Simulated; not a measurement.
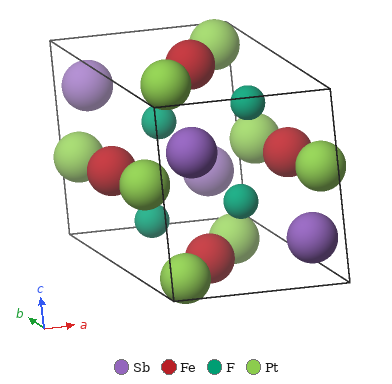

The figure gives a spheres-only picture of the atoms, viewed slightly off an axis. The outline marks the simulation cell.

```
CELL_PARAMETERS angstrom
0.00000 5.27667 0.00000
6.33610 -2.63833 0.00000
1.40516 0.00000 -5.67930
ATOMIC_POSITIONS crystal
Sb 0.18497 0.00000 0.75000
Sb 0.81503 0.00000 0.25000
Fe 0.50000 0.50000 0.00000
Fe 0.00000 0.50000 0.50000
F 0.74380 0.39280 0.81710
F 0.35100 0.60720 0.68290
F 0.25620 0.60720 0.18290
F 0.64900 0.39280 0.31710
Pt 0.18580 0.19580 0.03250
Pt 0.99000 0.80420 0.46750
Pt 0.81420 0.80420 0.96750
Pt 0.01000 0.19580 0.53250
```

All computed values are from DFT, PAW plane waves, r2SCAN. Settings: a 500 eV plane-wave basis, 5×5×5 k-mesh, Methfessel-Paxton smearing of 0.014 eV, no spin polarisation (a spin-restricted run, not always the ground state). The pressure of the cell is 51 GPa.

> What are the atomic charges by Bader's partition?

Fe +1.12 e; Sb +1.23 e; Pt -0.45 e; F -0.72 e.

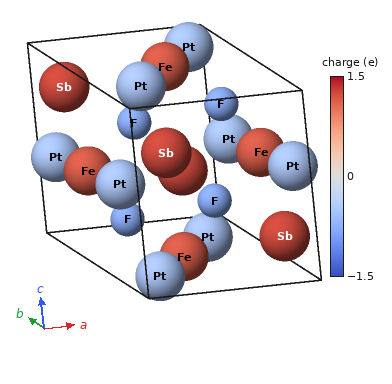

The atoms coloured by those charges.

The structure is a generated cell, made by putting these elements into a known structure type (the compound may or may not exist in this form); no relaxation was done. An electronic-structure calculation with the program was run on it.

At this level of theory the cell isn't at rest (compressed, at 51 GPa and forces up to 19.1 eV/Å), so its distances can differ from those at equilibrium, the more so the softer the solid.

Timing: the run behind this (12 atoms in its input) needed 4.4 min on one thread (processor not recorded). The program was a development build.
